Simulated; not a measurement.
**Si$_{2}$H$_{3}$OF$_{3}$: molecular dynamics**

- system: Si$_{2}$H$_{3}$OF$_{3}$
- method: RKS r2SCAN/6-31G

One setting was made poor on purpose. It belongs to a series of runs on one base structure; here: dynamics from the last frame of an earlier run.

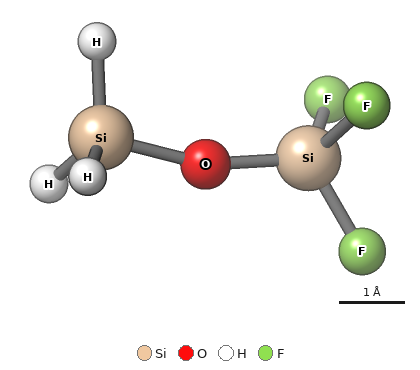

**Figure 1.** The input geometry (ball-and-stick view, seen at a tilt). Bond lengths as drawn: F–Si 1.67 Å, H–Si 1.47 to 1.48 Å and O–Si 1.65 to 1.72 Å.

### Input
```yaml
crystal:
  periodic: [false, false, false]
  atoms:
    - { symbol: Si, position_ang: [0.053894, -0.050569, -0.097623] }
    - { symbol: O, position_ang: [-0.536825, -0.222184, 1.431882] }
    - { symbol: Si, position_ang: [-1.596347, -0.425918, 2.776499] }
    - { symbol: H, position_ang: [-2.957833, -0.541102, 2.206169] }
    - { symbol: H, position_ang: [-1.046499, -1.619374, 3.429405] }
    - { symbol: H, position_ang: [-1.396526, 0.762264, 3.635186] }
    - { symbol: F, position_ang: [1.699497, 0.165708, -0.261241] }
    - { symbol: F, position_ang: [-0.58199, 1.31906, -0.821882] }
    - { symbol: F, position_ang: [-0.383043, -1.251122, -1.172774] }
basis:
  gaussian: { orbitals: "6-31G" }
hamiltonian:
  xc: r2scan
md:
  timestep: 4.0
  n_steps: 40
  ensemble: nvt_nose_hoover
  temperature: 200.0
  initial_velocities: maxwell_boltzmann
  seed: 49889
  nose_hoover: { tau: 50.0, chain_length: 3 }
```

Hardware: 1 thread of Arm Neoverse V1, 24 GiB of memory available, shared host.

Command:
```bash
dft run input.yaml --threads 1 --pin off --max-ram 2048MiB --backend cpu --events-out ev --progress --plain --runs-dir out
```

### The program's output
```
Engine: dft, aarch64-unknown-linux-gnu
Functional definition: r2SCAN
  parameter k0 = 0.174
  parameter k1 = 0.065
  parameter a1 = 4.9479
  exchange = r2scan_x(k0 = k0, k1 = k1, a1 = a1)
  correlation = r2scan_c
898 factors; their error is unknown
mean field evaluation 1: about -25988.2740 eV, gradient 7.0e1 eV
mean field evaluation 2: about -25969.3724 eV, gradient 1.2e2 eV
mean field evaluation 4: about -25996.4128 eV, gradient 5.5e0 eV
mean field evaluation 8: about -25996.4639 eV, gradient 8.1e-2 eV
mean field evaluation 16: about -25996.3751 eV, gradient 3.9e-6 eV
mean field -25996.37506948 eV, -955.3491628273 hartree, gradient 3.8e-6 eV, S^2 0.000000; 0 other end points of the search recorded, 0 dependent functions left out
the calculation of the forces begins
reference -25996.37508198 eV, -955.3491632870 hartree; 33, 33 occupied and 35, 35 virtual orbitals, 898 factors
md step     0: t =     0.00 fs  T =   200.0 K  F+E_penalty+E_count = -25996.37506948 eV  E_kin = 0.180964 eV  conserved = -25996.19410548 eV  (26 SCF iters)
these checks for a lower state are left out or cut short: starts, cluster_reference, orbital_swaps, neighbouring_geometries, increment
898 factors; their error is unknown
mean field -25996.28798325 eV, -955.3459624675 hartree, gradient 7.3e-5 eV, S^2 0.000000; 0 other end points of the search recorded, 0 dependent functions left out
[... from here on the field's lines of each further geometry are left out, up to the last ...]
md step     1: t =     4.00 fs  T =   122.4 K  F+E_penalty+E_count = -25996.28798325 eV  E_kin = 0.110777 eV  conserved = -25996.17727523 eV  (26 SCF iters)
md step     2: t =     8.00 fs  T =   128.5 K  F+E_penalty+E_count = -25996.27501332 eV  E_kin = 0.116250 eV  conserved = -25996.15939583 eV  (26 SCF iters)
md step     3: t =    12.00 fs  T =   205.3 K  F+E_penalty+E_count = -25996.37487649 eV  E_kin = 0.185766 eV  conserved = -25996.19112783 eV  (26 SCF iters)
md step     4: t =    16.00 fs  T =   187.4 K  F+E_penalty+E_count = -25996.29068514 eV  E_kin = 0.169537 eV  conserved = -25996.12487983 eV  (24 SCF iters)
md step     5: t =    20.00 fs  T =   177.4 K  F+E_penalty+E_count = -25996.25423133 eV  E_kin = 0.160522 eV  conserved = -25996.09919685 eV  (28 SCF iters)
md step     6: t =    24.00 fs  T =   233.2 K  F+E_penalty+E_count = -25996.33117565 eV  E_kin = 0.210981 eV  conserved = -25996.12789988 eV  (26 SCF iters)
md step     7: t =    28.00 fs  T =   201.9 K  F+E_penalty+E_count = -25996.17869592 eV  E_kin = 0.182646 eV  conserved = -25996.00591595 eV  (28 SCF iters)
md step     8: t =    32.00 fs  T =   254.0 K  F+E_penalty+E_count = -25996.16071960 eV  E_kin = 0.229814 eV  conserved = -25995.94296602 eV  (28 SCF iters)
md step     9: t =    36.00 fs  T =   307.5 K  F+E_penalty+E_count = -25996.22314751 eV  E_kin = 0.278228 eV  conserved = -25995.95891299 eV  (26 SCF iters)
md step    10: t =    40.00 fs  T =   213.1 K  F+E_penalty+E_count = -25996.03108322 eV  E_kin = 0.192852 eV  conserved = -25995.85281219 eV  (28 SCF iters)
md step    11: t =    44.00 fs  T =   332.0 K  F+E_penalty+E_count = -25995.99016173 eV  E_kin = 0.300442 eV  conserved = -25995.70420248 eV  (28 SCF iters)
md step    12: t =    48.00 fs  T =   311.2 K  F+E_penalty+E_count = -25995.97332223 eV  E_kin = 0.281624 eV  conserved = -25995.70392843 eV  (26 SCF iters)
md step    13: t =    52.00 fs  T =   177.7 K  F+E_penalty+E_count = -25996.04169771 eV  E_kin = 0.160754 eV  conserved = -25995.88989494 eV  (28 SCF iters)
md step    14: t =    56.00 fs  T =   197.3 K  F+E_penalty+E_count = -25996.22336486 eV  E_kin = 0.178512 eV  conserved = -25996.05098929 eV  (27 SCF iters)
md step    15: t =    60.00 fs  T =   151.1 K  F+E_penalty+E_count = -25996.16150959 eV  E_kin = 0.136703 eV  conserved = -25996.02813937 eV  (26 SCF iters)
md step    16: t =    64.00 fs  T =   169.3 K  F+E_penalty+E_count = -25996.23487615 eV  E_kin = 0.153155 eV  conserved = -25996.08254279 eV  (28 SCF iters)
md step    17: t =    68.00 fs  T =   177.1 K  F+E_penalty+E_count = -25996.33016523 eV  E_kin = 0.160225 eV  conserved = -25996.16801444 eV  (28 SCF iters)
md step    18: t =    72.00 fs  T =   123.5 K  F+E_penalty+E_count = -25996.25326797 eV  E_kin = 0.111783 eV  conserved = -25996.13710952 eV  (25 SCF iters)
md step    19: t =    76.00 fs  T =   170.2 K  F+E_penalty+E_count = -25996.32587916 eV  E_kin = 0.154002 eV  conserved = -25996.16533446 eV  (26 SCF iters)
md step    20: t =    80.00 fs  T =   219.9 K  F+E_penalty+E_count = -25996.39994376 eV  E_kin = 0.198967 eV  conserved = -25996.19144631 eV  (25 SCF iters)
md step    21: t =    84.00 fs  T =   190.6 K  F+E_penalty+E_count = -25996.35285826 eV  E_kin = 0.172416 eV  conserved = -25996.16717232 eV  (26 SCF iters)
md step    22: t =    88.00 fs  T =   195.2 K  F+E_penalty+E_count = -25996.37935029 eV  E_kin = 0.176648 eV  conserved = -25996.18541255 eV  (25 SCF iters)
md step    23: t =    92.00 fs  T =   206.9 K  F+E_penalty+E_count = -25996.37571842 eV  E_kin = 0.187223 eV  conserved = -25996.16642429 eV  (25 SCF iters)
md step    24: t =    96.00 fs  T =   188.8 K  F+E_penalty+E_count = -25996.34514160 eV  E_kin = 0.170828 eV  conserved = -25996.14683272 eV  (25 SCF iters)
md step    25: t =   100.00 fs  T =   193.8 K  F+E_penalty+E_count = -25996.37375328 eV  E_kin = 0.175392 eV  conserved = -25996.16502824 eV  (26 SCF iters)
md step    26: t =   104.00 fs  T =   155.4 K  F+E_penalty+E_count = -25996.28207611 eV  E_kin = 0.140633 eV  conserved = -25996.10225488 eV  (29 SCF iters)
md step    27: t =   108.00 fs  T =   121.6 K  F+E_penalty+E_count = -25996.22268922 eV  E_kin = 0.110054 eV  conserved = -25996.06865081 eV  (25 SCF iters)
md step    28: t =   112.00 fs  T =   136.2 K  F+E_penalty+E_count = -25996.26270087 eV  E_kin = 0.123239 eV  conserved = -25996.09113481 eV  (26 SCF iters)
md step    29: t =   116.00 fs  T =   142.6 K  F+E_penalty+E_count = -25996.16353211 eV  E_kin = 0.128994 eV  conserved = -25995.98165121 eV  (29 SCF iters)
md step    30: t =   120.00 fs  T =   195.4 K  F+E_penalty+E_count = -25996.12620432 eV  E_kin = 0.176762 eV  conserved = -25995.89111120 eV  (30 SCF iters)
md step    31: t =   124.00 fs  T =   200.0 K  F+E_penalty+E_count = -25996.16332993 eV  E_kin = 0.180930 eV  conserved = -25995.91739148 eV  (26 SCF iters)
md step    32: t =   128.00 fs  T =    94.2 K  F+E_penalty+E_count = -25995.95839187 eV  E_kin = 0.085266 eV  conserved = -25995.80296677 eV  (28 SCF iters)
md step    33: t =   132.00 fs  T =   264.7 K  F+E_penalty+E_count = -25995.96143239 eV  E_kin = 0.239523 eV  conserved = -25995.64584084 eV  (30 SCF iters)
md step    34: t =   136.00 fs  T =   283.1 K  F+E_penalty+E_count = -25996.00936375 eV  E_kin = 0.256151 eV  conserved = -25995.66697485 eV  (26 SCF iters)
md step    35: t =   140.00 fs  T =   230.9 K  F+E_penalty+E_count = -25996.18782030 eV  E_kin = 0.208932 eV  conserved = -25995.88164087 eV  (28 SCF iters)
md step    36: t =   144.00 fs  T =   223.4 K  F+E_penalty+E_count = -25996.36395266 eV  E_kin = 0.202173 eV  conserved = -25996.05395490 eV  (28 SCF iters)
md step    37: t =   148.00 fs  T =   165.7 K  F+E_penalty+E_count = -25996.30623433 eV  E_kin = 0.149905 eV  conserved = -25996.03906218 eV  (25 SCF iters)
md step    38: t =   152.00 fs  T =   165.8 K  F+E_penalty+E_count = -25996.36355692 eV  E_kin = 0.150045 eV  conserved = -25996.08833862 eV  (28 SCF iters)
md step    39: t =   156.00 fs  T =   159.7 K  F+E_penalty+E_count = -25996.34590940 eV  E_kin = 0.144488 eV  conserved = -25996.06878141 eV  (26 SCF iters)
the calculation of the forces begins
reference -25996.33728055 eV, -955.3477741099 hartree; 33, 33 occupied and 35, 35 virtual orbitals, 898 factors
898 factors; their error is unknown
mean field evaluation 288: about -25969.6842 eV, gradient 1.2e2 eV
mean field -25996.33726802 eV, -955.3477736495 hartree, gradient 8.4e-5 eV, S^2 0.000000; 1 other end points of the search recorded, 0 dependent functions left out
the calculation of the forces begins
reference -25996.33728055 eV, -955.3477741099 hartree; 33, 33 occupied and 35, 35 virtual orbitals, 898 factors
md step    40: t =   160.00 fs  T =   161.9 K  F+E_penalty+E_count = -25996.33726802 eV  E_kin = 0.146477 eV  conserved = -25996.05116073 eV  (26 SCF iters)
```

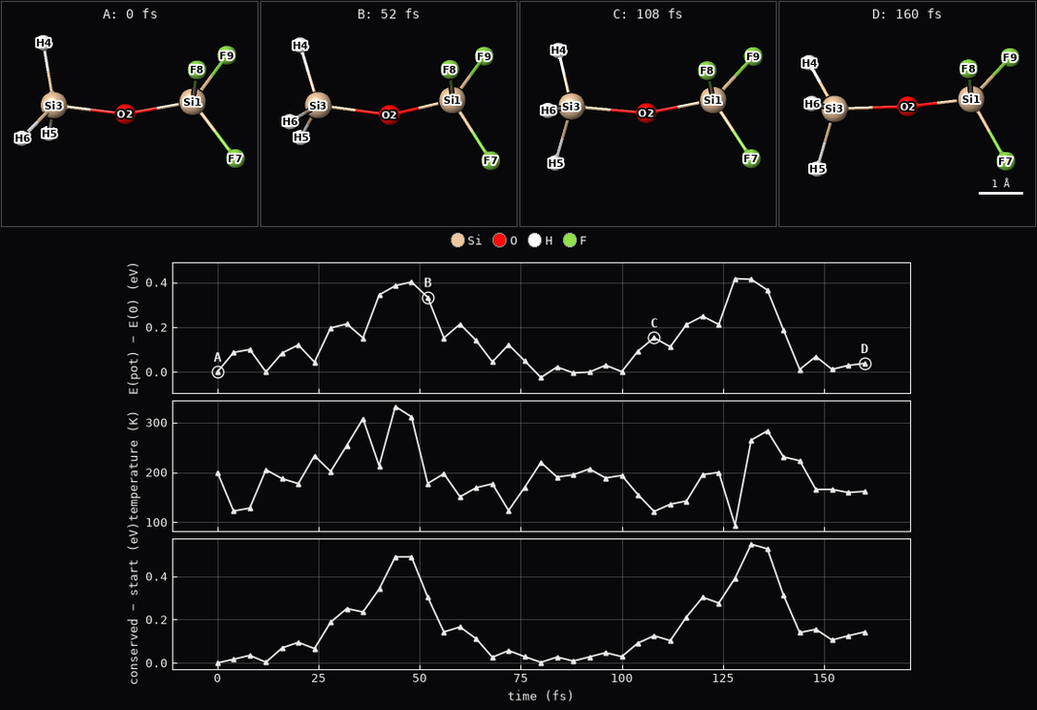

**Figure 2.** Frames of the molecular dynamics (ball-and-stick, seen at a tilt) above the curves, on which the letters mark them. The trajectory kept here has 41 frames over 160 fs. The temperature starts at 200 K, ranges from 94 to 332 K and averages 186 K over the second half. The potential energy ends 0.038 eV above its first value. The conserved quantity stays within 0.55 eV. After an unweighted best fit of the last frame on the first, the root-mean-square displacement is 0.48 Å.

```
Total energy: -25996.33728055 eV, -955.3477741099 hartree
Atom 0 at     0.009976    -0.032859    -0.146597 Å, force     0.058291    -1.229897    -0.139527 eV/Å
Atom 1 at    -0.623006    -0.497682     1.283790 Å, force    -0.215700     0.396465     0.076682 eV/Å
Atom 2 at    -1.495084    -0.301104     2.744573 Å, force     0.817681    -0.569346     1.647854 eV/Å
Atom 3 at    -2.701588    -1.195066     2.807615 Å, force     0.082568     0.034073    -0.271992 eV/Å
Atom 4 at    -0.512371    -0.779497     3.934570 Å, force    -0.920638     0.610924    -1.178599 eV/Å
Atom 5 at    -1.927896     1.138245     2.906807 Å, force     0.161216    -0.166922    -0.071635 eV/Å
Atom 6 at     1.664209     0.096378    -0.070845 Å, force    -0.073782     0.241817    -0.037803 eV/Å
Atom 7 at    -0.661529     1.371834    -0.700149 Å, force     0.025611     0.274995    -0.092900 eV/Å
Atom 8 at    -0.294155    -1.243065    -1.260666 Å, force     0.064754     0.407892     0.067920 eV/Å
Dipole moment:    -0.371602     0.105877     0.607132 e Å
```

### Trajectory as extended XYZ (Å, eV, eV/Å), 11 of the 41 frames kept, from step=0 to step=40
```
9
Properties=species:S:1:pos:R:3:forces:R:3 step=0 time_fs=0.0 energy=-25996.37507 temperature=200.0
Si    0.0539   -0.0506   -0.0976   -0.5810   0.6345  -0.0243
O    -0.5368   -0.2222    1.4319    0.5439  -0.0016  -1.1339
Si   -1.5963   -0.4259    2.7765    0.7077   0.2614  -0.5624
H    -2.9578   -0.5411    2.2062   -0.3516  -0.1029   0.1153
H    -1.0465   -1.6194    3.4294   -0.1475  -0.5374   0.3809
H    -1.3965    0.7623    3.6352   -0.1565   0.2624   0.2113
F     1.6995    0.1657   -0.2612   -0.1672  -0.2733   0.3793
F    -0.5820    1.3191   -0.8219    0.0252  -0.0831   0.2443
F    -0.3830   -1.2511   -1.1728    0.1271  -0.1600   0.3894
9
Properties=species:S:1:pos:R:3:forces:R:3 step=4 time_fs=16.0 energy=-25996.29068 temperature=187.4
Si    0.0293   -0.0764   -0.1012    0.7856   0.8855  -1.4256
O    -0.4651   -0.2609    1.4160   -0.9609  -0.4045   1.2158
Si   -1.5847   -0.4009    2.7493   -0.5025   1.2576  -1.0632
H    -3.0000   -0.6618    2.3028    0.1722   0.1117  -0.3200
H    -1.2123   -1.5201    3.5180    0.7526  -1.4223   1.0064
H    -1.5958    0.8613    3.5514    0.2183   0.0517  -0.1084
F     1.6718    0.2082   -0.2400   -0.2076  -0.5132   0.2383
F    -0.5570    1.3267   -0.7760   -0.3696   0.0642   0.0256
F    -0.3999   -1.2715   -1.1864    0.1118  -0.0307   0.4309
9
Properties=species:S:1:pos:R:3:forces:R:3 step=8 time_fs=32.0 energy=-25996.16072 temperature=254.0
Si    0.0317   -0.0505   -0.1492   -0.7677  -0.5584   1.8024
O    -0.4531   -0.3355    1.4228    0.6208   0.1173  -1.5030
Si   -1.5679   -0.3807    2.7155    0.4644  -1.1030   1.1522
H    -2.8631   -0.6823    2.0045   -0.0894  -0.0392   0.4468
H    -1.1055   -1.5245    3.8411   -0.6325   1.3822  -1.4964
H    -1.5211    0.9904    3.3335   -0.1703  -0.1473   0.0738
F     1.6458    0.1932   -0.1907    0.9662  -0.1503  -0.1419
F    -0.5827    1.3589   -0.7326   -0.4737   0.4029  -0.3059
F    -0.4036   -1.2997   -1.1537    0.0823   0.0958  -0.0279
9
Properties=species:S:1:pos:R:3:forces:R:3 step=12 time_fs=48.0 energy=-25995.97332 temperature=311.2
Si    0.0148   -0.0388   -0.1250    1.2017   0.8947  -1.6795
O    -0.4346   -0.4142    1.3620   -0.9527   0.1374   1.3208
Si   -1.5470   -0.3507    2.6637    0.4165  -1.6926   2.2111
H    -2.9519   -0.7518    2.2431    0.4046  -0.0025  -0.1023
H    -0.9560   -1.4855    3.8390   -0.8790   1.7363  -1.7300
H    -1.6238    1.0498    3.2266    0.1949  -0.1919  -0.1054
F     1.6938    0.1525   -0.1560   -0.9092  -0.0499  -0.1929
F    -0.6575    1.4173   -0.7161    0.4445  -1.2258   0.4276
F    -0.3963   -1.3142   -1.1197    0.0787   0.3942  -0.1496
9
Properties=species:S:1:pos:R:3:forces:R:3 step=16 time_fs=64.0 energy=-25996.23488 temperature=169.3
Si    0.0494    0.0009   -0.1494   -0.8366  -1.7686   0.9772
O    -0.4708   -0.4509    1.3385    0.0004   0.5701  -0.1818
Si   -1.5413   -0.3386    2.6684   -0.9193   1.2935  -1.3744
H    -2.8988   -0.8712    2.2641    0.1649   0.2197   0.0497
H    -0.9779   -1.1350    3.6569    0.8853  -1.3614   1.7677
H    -1.5698    1.1101    3.1080   -0.1814  -0.2133  -0.0703
F     1.6783    0.1114   -0.1482    0.8248   0.3897  -0.2651
F    -0.6935    1.3672   -0.6685   -0.0634   0.6345  -0.3620
F    -0.3782   -1.2843   -1.1114    0.1253   0.2359  -0.5409
9
Properties=species:S:1:pos:R:3:forces:R:3 step=20 time_fs=80.0 energy=-25996.39994 temperature=219.9
Si    0.0511   -0.0506   -0.1314   -0.0657   0.6515   0.5355
O    -0.5266   -0.4222    1.3448    0.7607   0.0093  -0.4259
Si   -1.5366   -0.3259    2.6923   -0.5043   0.2352   0.1272
H    -2.8438   -0.8473    2.2446   -0.3652  -0.3196   0.0523
H    -0.9732   -1.0443    3.8516    0.2044  -0.2629   0.1736
H    -1.7224    1.1051    2.9995    0.0239   0.4581   0.2244
F     1.7162    0.1122   -0.1709   -0.5268   0.1061  -0.0301
F    -0.7162    1.3523   -0.6492    0.5165  -0.3546   0.0332
F    -0.3511   -1.2427   -1.1788   -0.0435  -0.5231  -0.6902
9
Properties=species:S:1:pos:R:3:forces:R:3 step=24 time_fs=96.0 energy=-25996.34514 temperature=188.8
Si    0.0487   -0.0760   -0.1087    0.2169  -0.5518  -1.8931
O    -0.5180   -0.3957    1.3575   -0.7411  -0.2277   1.2803
Si   -1.5752   -0.2975    2.7409    1.4203  -1.1426   0.6900
H    -2.8319   -1.0410    2.4717   -0.2267   0.0287  -0.2178
H    -0.8098   -1.0772    3.8834   -0.5805   0.7207  -0.8357
H    -1.7899    1.1263    3.0974   -0.0506   0.2231  -0.0289
F     1.7054    0.1290   -0.1971   -0.3932  -0.0623   0.1480
F    -0.6863    1.3159   -0.6340    0.0496   0.2746  -0.1667
F    -0.3224   -1.2389   -1.3028    0.3055   0.7373   1.0241
9
Properties=species:S:1:pos:R:3:forces:R:3 step=28 time_fs=112.0 energy=-25996.26270 temperature=136.2
Si    0.0364   -0.1222   -0.1525   -0.6047   1.2611   2.3699
O    -0.5313   -0.3925    1.4031    0.1876  -0.1677  -1.2097
Si   -1.5836   -0.2959    2.7912    0.6509  -0.0094   0.1583
H    -2.8858   -1.0249    2.4521    0.5060   0.1022   0.2333
H    -0.7184   -0.9012    3.9544   -0.8281   0.3342  -0.7742
H    -1.9053    1.1760    3.0717    0.1510  -0.5059  -0.0965
F     1.6616    0.1379   -0.2056    0.5075  -0.1494   0.1591
F    -0.6480    1.3064   -0.6389   -0.1970   0.2547  -0.2290
F    -0.2709   -1.1879   -1.3389   -0.3732  -1.1199  -0.6111
9
Properties=species:S:1:pos:R:3:forces:R:3 step=32 time_fs=128.0 energy=-25995.95839 temperature=94.2
Si    0.0005   -0.0988   -0.1001    0.7741  -0.2233  -2.1427
O    -0.5585   -0.4211    1.3767   -0.2273  -0.2975   0.7206
Si   -1.5450   -0.2930    2.7949   -2.7152   1.6158  -3.9352
H    -2.7657   -1.1716    2.5403    0.2255   0.4257  -0.0685
H    -0.9887   -0.7903    3.8827    2.4337  -1.6336   3.6512
H    -1.9054    1.1782    2.9623    0.0843  -0.4496  -0.0747
F     1.6578    0.1276   -0.1908   -0.2978  -0.1474   0.3623
F    -0.6360    1.3304   -0.6687   -0.1948   0.0291   0.0774
F    -0.2523   -1.2146   -1.3795   -0.0825   0.6809   1.4096
9
Properties=species:S:1:pos:R:3:forces:R:3 step=36 time_fs=144.0 energy=-25996.36395 temperature=223.4
Si    0.0041   -0.0792   -0.1417   -0.2324   0.6715   1.1851
O    -0.5823   -0.4731    1.3444    0.0484   0.2200  -0.7255
Si   -1.5327   -0.2976    2.7757    1.8036  -0.5918   0.0470
H    -2.7228   -1.0918    2.5880   -0.8213  -0.6768   0.0543
H    -0.5845   -0.7109    3.8931   -0.5033  -0.0384  -0.2170
H    -1.8574    1.0933    2.9168   -0.3699   1.2519   0.1591
F     1.6418    0.1034   -0.1373    0.4729   0.1386   0.1355
F    -0.6479    1.3560   -0.6893    0.0059  -0.1335   0.0739
F    -0.2541   -1.1984   -1.2960   -0.4038  -0.8416  -0.7123
9
Properties=species:S:1:pos:R:3:forces:R:3 step=40 time_fs=160.0 energy=-25996.33727 temperature=161.9
Si    0.0100   -0.0329   -0.1466    0.0583  -1.2299  -0.1395
O    -0.6230   -0.4977    1.2838   -0.2157   0.3965   0.0767
Si   -1.4951   -0.3011    2.7446    0.8177  -0.5693   1.6479
H    -2.7016   -1.1951    2.8076    0.0826   0.0341  -0.2720
H    -0.5124   -0.7795    3.9346   -0.9206   0.6109  -1.1786
H    -1.9279    1.1382    2.9068    0.1612  -0.1669  -0.0716
F     1.6642    0.0964   -0.0708   -0.0738   0.2418  -0.0378
F    -0.6615    1.3718   -0.7001    0.0256   0.2750  -0.0929
F    -0.2942   -1.2431   -1.2607    0.0648   0.4079   0.0679
```

### Results in brief

| quantity | value |
| --- | --- |
| outcome | finished |
| mean temperature over the second half | 186 K |
| trajectory | 40 steps, 160 fs |
| ensemble | nvt_nose_hoover |
| temperature in the input | 200.0 K |
| time step | 4.0 fs |
| potential energy (last step) | −25996.3373 eV |
| mean-field energy (last step) | −25996.3373 eV |
| largest force (length of the vector) (last step) | 1.926 eV/Å |
| wall time | 3.8 min |
| peak memory | 0.14 GiB |

A deliberately poor setting: time step. So short a trajectory is not equilibrated.
